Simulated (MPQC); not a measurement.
# PH (SMILES [PH]) at 3 levels

Wanted: a comparison of 3 runs (ZAPT2/3-21G, ZAPT2/pcseg-0, ZAPT2/6-31++G**) of PH. 

The calculation is run with MPQC 2.3.1.

8 further runs of the same task are left out: 2 that didn't finish, 6 set aside as unsound or not needed.

## 1. Starting point

PH: 2 atoms, total charge 0, spin state triplet. SMILES: `[PH]`. The coordinates come from a GFN2-xTB relaxation.

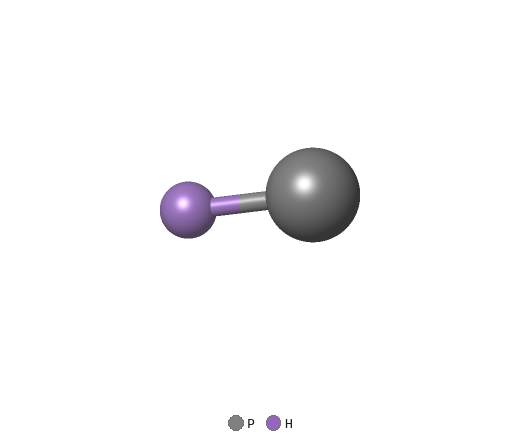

The structure, seen from a chosen angle (phosphorus grey, hydrogen purple).

## 2. The energy at ZAPT2/3-21G (run 1)

job.in

```
molecule<Molecule>: (
    symmetry = c1
    unit = bohr
    { atoms geometry } = {
        P  [ 0.00000000 0.00000000 0.00000000 ]
        H  [ 0.00000000 0.00000000 2.64385913 ]
    }
)
basis<GaussianBasisSet>: (
    name = "3-21G"
    molecule = $:molecule
    basisdir = "."
    puream = yes
)
mpqc: (
    checkpoint = no
    savestate = no
    restart = no
    do_energy = yes
    do_gradient = no
    optimize = no
    mole<MBPT2>: (
        molecule = $:molecule
        basis = $:basis
        memory = 1000000000
        method = zapt
        nfzc = 5
        reference<HSOSHF>: (
            molecule = $:molecule
            basis = $:basis
            total_charge = 0
            multiplicity = 3
            memory = 1000000000
            print_evals = yes
            maxiter = 70
            value_accuracy = 1e-08
            guess_wavefunction<HSOSHF>: (
                molecule = $:molecule
                total_charge = 0
                multiplicity = 3
                memory = 1000000000
                value_accuracy = 1e-3
                basis<GaussianBasisSet>: (
                    name = "STO-3G"
                    molecule = $:molecule
                )
            )
        )
    )
)
```

The basis set 3-21G is read from a file made from the Basis Set Exchange's data (not shown).

Started as:

```
$ mpqc -o job.out job.in
```

The log of the run:

```text
MPQC: Massively Parallel Quantum Chemistry
[...]
      HSOSSCF::init: total charge = 0
[...]
   npass  rest  nbasis  nshell  nfuncmax  ndocc  nsocc  nvir  nfzc  nfzv
[...]
      iter     1 energy = -337.2164690341 delta = 7.63487e-01
[...]
  LUMO is    10   A =   0.217324
  total scf energy = -339.5494819764
[...]
Value of the MolecularEnergy: -339.5822909510
[...]
        symmetry = c1
[...]
```

Wall time 0.1 s (1 thread of Arm Neoverse V2, shared host).

## 3. A single-point energy at ZAPT2/pcseg-0 (run 2)

Edit job.in of step 2 so:

```diff
@@ -2,6 +2,6 @@
     symmetry = c1
-    unit = bohr
+    unit = angstrom
     { atoms geometry } = {
-        P  [ 0.00000000 0.00000000 0.00000000 ]
-        H  [ 0.00000000 0.00000000 2.64385913 ]
+        P  [ 0.000000 0.000000 0.000000 ]
+        H  [ 0.000000 0.000000 1.399070 ]
     }
@@ -9,3 +9,3 @@
 basis<GaussianBasisSet>: (
-    name = "3-21G"
+    name = "pcseg-0"
     molecule = $:molecule
```

The basis set pcseg-0 is read from a file made from the Basis Set Exchange's data (not shown).

Started as:

```
$ mpqc -o job.out job.in
```

The log of the run:

```text
MPQC: Massively Parallel Quantum Chemistry
[...]
      HSOSSCF::init: total charge = 0
[...]
   npass  rest  nbasis  nshell  nfuncmax  ndocc  nsocc  nvir  nfzc  nfzv
[...]
      iter     1 energy = -337.2164690478 delta = 7.63487e-01
[...]
  LUMO is    10   A =   0.200495
  total scf energy = -340.8405796552
[...]
Value of the MolecularEnergy: -340.8728628739
[...]
        symmetry = c1
[...]
```

It took 0.1 s on 1 thread of Arm Neoverse V2, shared host.

## 4. A single-point energy at ZAPT2/6-31++G(d,p) (spherical functions) (run 3)

Edit job.in of step 3 so:

```diff
@@ -2,6 +2,6 @@
     symmetry = c1
-    unit = angstrom
+    unit = bohr
     { atoms geometry } = {
-        P  [ 0.000000 0.000000 0.000000 ]
-        H  [ 0.000000 0.000000 1.399070 ]
+        P  [ 0.00000000 0.00000000 0.00000000 ]
+        H  [ 0.00000000 0.00000000 2.64385913 ]
     }
@@ -9,3 +9,3 @@
 basis<GaussianBasisSet>: (
-    name = "pcseg-0"
+    name = "6-31++G**"
     molecule = $:molecule
```

The basis set 6-31++G** is read from a file made from the Basis Set Exchange's data (not shown).

Started as:

```
$ mpqc -o job.out job.in
```

The log of the run:

```text
MPQC: Massively Parallel Quantum Chemistry
[...]
      HSOSSCF::init: total charge = 0
[...]
   npass  rest  nbasis  nshell  nfuncmax  ndocc  nsocc  nvir  nfzc  nfzv
[...]
      iter     1 energy = -337.2164690341 delta = 7.63487e-01
[...]
  LUMO is    10   A =   0.063236
  total scf energy = -341.2609550489
[...]
Value of the MolecularEnergy: -341.3409836415
[...]
        symmetry = c1
[...]
```

Wall time 0.22 s (1 thread of Arm Neoverse V2, shared host).

## 5. All runs side by side

| run | level | energy (Eh) | correlation energy (mEh) | wall time |
| --- | --- | --- | --- | --- |
| 1 | ZAPT2/3-21G | -339.582291 | -32.8 | 0.1 s |
| 2 | ZAPT2/pcseg-0 | -340.872863 | -32.3 | 0.1 s |
| 3 | ZAPT2/6-31++G** (spherical functions) | -341.340984 | -80.0 | 0.22 s |

## 6. What came out

```
                                                           quantity          value
                               run 3, ZAPT2/6-31++G**: total energy  -341.34098 Eh
run 3, ZAPT2/6-31++G**: correlation energy (5 core orbitals frozen)      -80.0 mEh
```

What this shows: Over the runs the total energy spans 47.856 eV. All runs together took 0.42 s, the longest 0.22 s.
